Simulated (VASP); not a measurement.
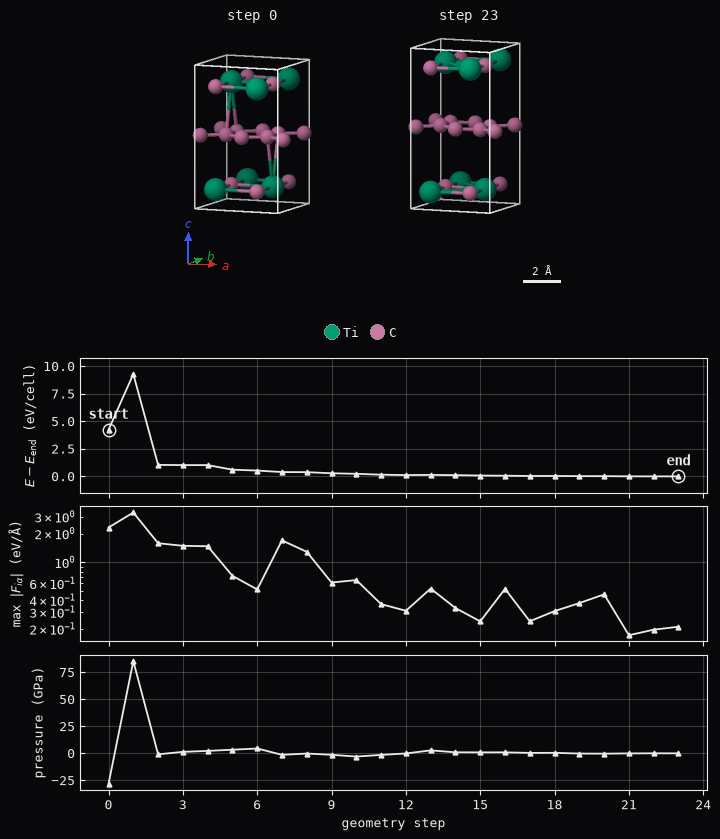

First and last geometry of a relaxation of a crystal of TiC3 (a generated structure, set up in Pmma), with the history of the run. The picture is a ball-and-stick view of the cell of the calculation, seen slightly off an axis.

The run lets cell and atoms move.

Computed with VASP, Kohn-Sham DFT of a periodic cell, PBE, VASP PAW PBE potentials, recommended.

The input:
```
ALGO = Fast ; EDIFF = 1E-4
EDIFFG = -0.08 ; ENCUT = 520
GGA = PE ; IBRION = 2
ISIF = 3 ; ISMEAR = 0
KPAR = 2 ; LASPH = True
LCHARG = False ; LREAL = Auto
LWAVE = False ; NELM = 60
NSW = 24 ; PREC = Normal
SIGMA = 0.15
```

Run as
```bash
cat potpaw_PBE.64/Ti_sv/POTCAR potpaw_PBE.64/C/POTCAR > POTCAR
mpirun -np 2 vasp_std > vasp.out
```

**Did the run converge, and what did it change?**

The relaxation stopped without meeting its thresholds, so the last structure isn't shown to be converged. The largest moves relative to the cell, 0.28 Å, are those of Ti atoms. Largest moves by element: Ti 0.28 Å, C 0.23 Å. The volume changes by +0.2 %, with a 4.955 → 4.730 Å (−4.6 %), b 4.533 → 4.260 Å (−6.0 %), c 8.013 → 8.951 Å (+11.7 %). Some distances before and after: C–Ti 2.966 → 3.490 Å, Ti–Ti 3.212 → 2.916 Å, Ti–Ti 3.364 → 3.088 Å, C–Ti 2.276 → 2.034 Å. Among the angles between lasting bonds that change: Ti–C–Ti 180.0° → 177.1°, Ti–C–Ti 180.0° → 177.7°. The space group stays Pmma (No. 51). After 23 geometry steps the energy has fallen by 4.231 eV per cell of the calculation. Largest force component: 2.3 eV/Å at the start, 0.21 eV/Å at the end. Pressure: −28.22 GPa at the start and −0.01 GPa at the end. At step 1 the optimiser overshot: the energy rose above the start, and later steps came back.

| step | E − E(0), meV/atom | largest force component, eV/Å | pressure, GPa | volume, Å³/atom |
| --- | --- | --- | --- | --- |
| 0 | 0.00 | 2.3099 | -28.22 | 11.250 |
| 1 | 315.85 | 3.3211 | 85.34 | 8.277 |
| 2 | -199.19 | 1.5827 | -0.92 | 9.986 |
| 3 | -200.45 | 1.4866 | 1.37 | 9.909 |
| 4 | -200.49 | 1.4707 | 2.25 | 9.883 |
| 5 | -226.43 | 0.7204 | 3.34 | 9.938 |
| 6 | -231.44 | 0.5189 | 4.50 | 9.967 |
| 7 | -239.90 | 1.6954 | -1.38 | 10.397 |
| 8 | -240.50 | 1.2860 | -0.20 | 10.308 |
| 9 | -246.73 | 0.6130 | -1.36 | 10.467 |
| 10 | -249.90 | 0.6506 | -2.99 | 10.713 |
| 11 | -254.74 | 0.3642 | -1.47 | 10.774 |
| 12 | -257.03 | 0.3101 | -0.12 | 10.826 |
| 13 | -256.04 | 0.5296 | 2.73 | 10.927 |
| 14 | -257.51 | 0.3312 | 0.97 | 10.862 |
| 15 | -259.63 | 0.2402 | 0.91 | 10.917 |
| 16 | -260.78 | 0.5259 | 0.92 | 10.985 |
| 17 | -262.14 | 0.2408 | 0.41 | 11.069 |
| 18 | -262.17 | 0.3077 | 0.46 | 11.076 |
| 19 | -263.11 | 0.3735 | -0.21 | 11.165 |
| 20 | -263.15 | 0.4611 | -0.30 | 11.178 |
| 21 | -264.22 | 0.1720 | -0.07 | 11.236 |
| 22 | -264.42 | 0.1966 | 0.02 | 11.262 |
| 23 | -264.44 | 0.2110 | -0.01 | 11.273 |

Limits of the set-up: layers or molecules are held without a dispersion correction, so their spacing is unreliable.

Time and hardware: the PBE cell relaxation behind this (16 atoms in its input) lasted 26 min of wall time on 2 MPI ranks of Intel Xeon Platinum 8259CL (Skylake/Cascade Lake). The host was shared with other jobs, which can slow a run.
